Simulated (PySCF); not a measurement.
**Run report: C₂H₄AlF, single-point calculation**

The run: single-point calculation of C₂H₄AlF, SMILES C=[CH][AlH][F]. Method and program: HF/cc-pVDZ, RHF (PySCF 2.14.0).

The geometry comes from this level: PBE0-D4/def2-TZVP.

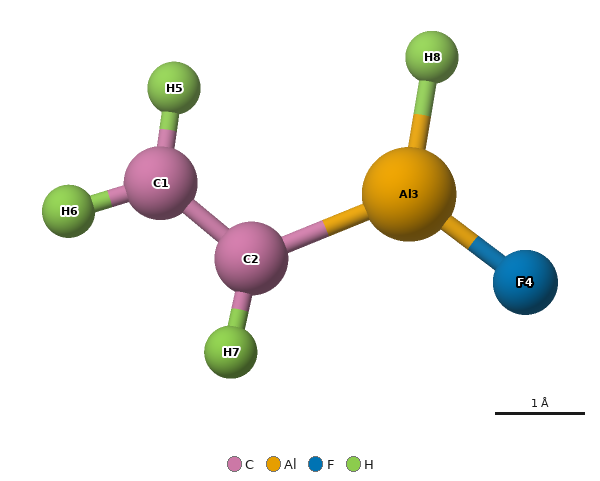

*The input geometry (ball-and-stick view, seen on its broad side; atoms are numbered from 1 in the order of the input). Sticks mark near contacts.*

Summary:

```json
{"quantity": "outcome", "value": "converged"}
{"quantity": "total energy", "value": "−419.475655 hartree"}
{"quantity": "basis functions", "value": "80"}
{"quantity": "HOMO", "value": "−10.65 eV"}
{"quantity": "LUMO", "value": "1.68 eV"}
{"quantity": "dipole moment", "value": "2.41 D"}
{"quantity": "hardware", "value": "1 thread of Arm Neoverse V2, 24 GiB of memory available, shared host"}
{"quantity": "wall time", "value": "1.2 s"}
{"quantity": "peak memory", "value": "0.14 GiB"}
```

Input (calc.py):
```python
from pyscf import gto, scf

mol = gto.M(
    atom='''
C      1.156323     2.340048    -0.156658
C     -0.391740     0.735292     1.026688
Al    -0.823543    -2.581177    -0.407992
F     -2.703820    -4.663466     0.959414
H      2.153910     1.816972    -1.878955
H      1.516505     4.250561     0.515517
H     -1.320541     1.398586     2.738591
H      0.586949    -3.404909    -2.902052
''',
    max_memory=1860,
    basis='cc-pvdz',
    verbose=4,
    unit='bohr',
    spin=0,
)

myscf = scf.RHF(mol)
myscf.conv_tol = 1e-10
myscf.kernel()
if not myscf.converged:
    myscf = myscf.newton().run(myscf.mo_coeff, myscf.mo_occ)

etot = myscf.e_tot
print('E = %.10f Eh' % etot)
```

Launch command:
```bash
OMP_NUM_THREADS=1 python calc.py
```

What the program printed:
```
PySCF version 2.14.0

[INPUT] num. atoms = 8
[INPUT] num. electrons = 38
[INPUT] charge = 0
[INPUT] spin (= nelec alpha-beta = 2S) = 0
[INPUT] symmetry False subgroup None
[INPUT] Mole.unit = bohr
[INPUT] Symbol           X                Y                Z      unit          X                Y                Z       unit  Magmom
[INPUT]  1 C      0.611899780063   1.238300074059  -0.082899843508 AA    1.156323000000   2.340048000000  -0.156658000000 Bohr   0.0
[INPUT]  2 C     -0.207299880606   0.389099769772   0.543299892325 AA   -0.391740000000   0.735292000000   1.026688000000 Bohr   0.0
[INPUT]  3 Al    -0.435800187813  -1.365900045751  -0.215900068638 AA   -0.823543000000  -2.581177000000  -0.407992000000 Bohr   0.0
[INPUT]  4 F     -1.430799926430  -2.467799931100   0.507700024638 AA   -2.703820000000  -4.663466000000   0.959414000000 Bohr   0.0
[INPUT]  5 H      1.139800086373   0.961500175280  -0.994300166344 AA    2.153910000000   1.816972000000  -1.878955000000 Bohr   0.0
[INPUT]  6 H      0.802499886246   2.249300014825   0.272799848242 AA    1.516505000000   4.250561000000   0.515517000000 Bohr   0.0
[INPUT]  7 H     -0.698800203286   0.740099838712   1.449199947231 AA   -1.320541000000   1.398586000000   2.738591000000 Bohr   0.0
[INPUT]  8 H      0.310600034772  -1.801800248056  -1.535699783305 AA    0.586949000000  -3.404909000000  -2.902052000000 Bohr   0.0

nuclear repulsion = 136.223409533871
number of shells = 32
number of NR pGTOs = 147
number of NR cGTOs = 80
basis = cc-pvdz
ecp = {}

******** <class 'pyscf.scf.hf.RHF'> ********
method = RHF
initial guess = minao
damping factor = 0
level_shift factor = 0
DIIS = <class 'pyscf.scf.diis.CDIIS'>
diis_start_cycle = 1
diis_space = 8
diis_damp = 0
SCF conv_tol = 1e-10
SCF conv_tol_grad = None
SCF max_cycles = 50
direct_scf = True
direct_scf_tol = 1e-13
Set gradient conv threshold to 1e-05
Initial guess from minao.
init E= -419.586254182636
  HOMO = -0.291009926804144  LUMO = -0.00305777569126198  gap/eV = 7.83558
cycle= 1 E= -419.395798558329  delta_E= 0.19  |g|= 0.559  |ddm|= 2.27
  HOMO = -0.419539057497177  LUMO = 0.0486441643980848  gap/eV = 12.73991
cycle= 2 E= -419.45512879744  delta_E= -0.0593  |g|= 0.347  |ddm|= 0.605
  HOMO = -0.398849275967182  LUMO = 0.0571269549285036  gap/eV = 12.40775
cycle= 3 E= -419.474625704781  delta_E= -0.0195  |g|= 0.0457  |ddm|= 0.198
  HOMO = -0.390784527029457  LUMO = 0.0622839239698569  gap/eV = 12.32862
cycle= 4 E= -419.475631648017  delta_E= -0.00101  |g|= 0.00636  |ddm|= 0.0787
  HOMO = -0.391758164692159  LUMO = 0.0616308262221814  gap/eV = 12.33734
cycle= 5 E= -419.475652388934  delta_E= -2.07e-05  |g|= 0.00228  |ddm|= 0.00999
  HOMO = -0.391301098363225  LUMO = 0.0616152084472272  gap/eV = 12.32448
cycle= 6 E= -419.475654764239  delta_E= -2.38e-06  |g|= 0.0008  |ddm|= 0.00281
  HOMO = -0.391222720915774  LUMO = 0.0616208934167624  gap/eV = 12.32250
cycle= 7 E= -419.475655142826  delta_E= -3.79e-07  |g|= 0.000199  |ddm|= 0.00118
  HOMO = -0.39124042841939  LUMO = 0.0616071038724675  gap/eV = 12.32261
cycle= 8 E= -419.475655172431  delta_E= -2.96e-08  |g|= 6.55e-05  |ddm|= 0.000368
  HOMO = -0.391211274646529  LUMO = 0.0616116645125278  gap/eV = 12.32194
cycle= 9 E= -419.475655175217  delta_E= -2.79e-09  |g|= 1.31e-05  |ddm|= 0.00012
  HOMO = -0.391212684932597  LUMO = 0.0616109456490852  gap/eV = 12.32196
cycle= 10 E= -419.475655175338  delta_E= -1.21e-10  |g|= 2.85e-06  |ddm|= 3.22e-05
  HOMO = -0.39121264561759  LUMO = 0.0616105056888232  gap/eV = 12.32195
cycle= 11 E= -419.475655175341  delta_E= -2.73e-12  |g|= 6.65e-07  |ddm|= 6.66e-06
  HOMO = -0.391212635841649  LUMO = 0.0616105574439638  gap/eV = 12.32195
```

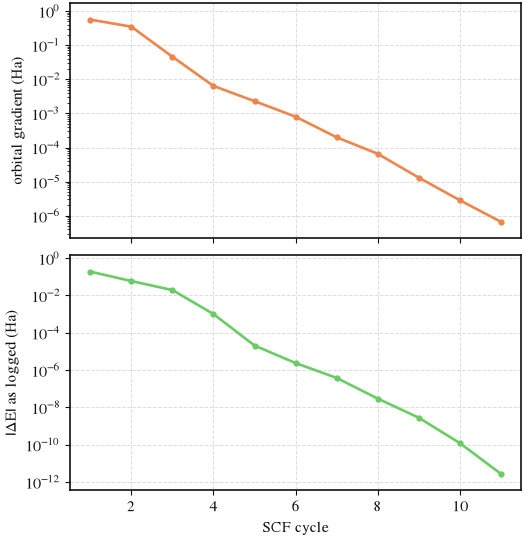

*Convergence of the self-consistent field: orbital gradient and size of the energy change against the SCF cycle.*

The residual falls at every step.

```
Extra cycle  E= -419.475655175345  delta_E= -3.87e-12  |g|= 3.33e-07  |ddm|= 8.39e-07
converged SCF energy = -419.475655175345
E = -419.4756551753 Eh
```

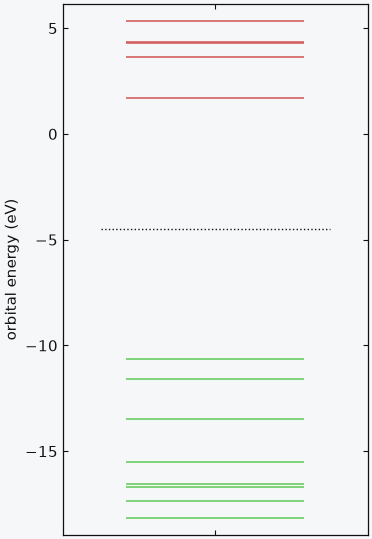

*Orbital energies near the frontier; the dotted line parts filled from empty levels, and levels within 0.02 eV of each other stand side by side.*

Highest filled −10.65 eV, lowest empty 1.68 eV, 12.33 eV apart.
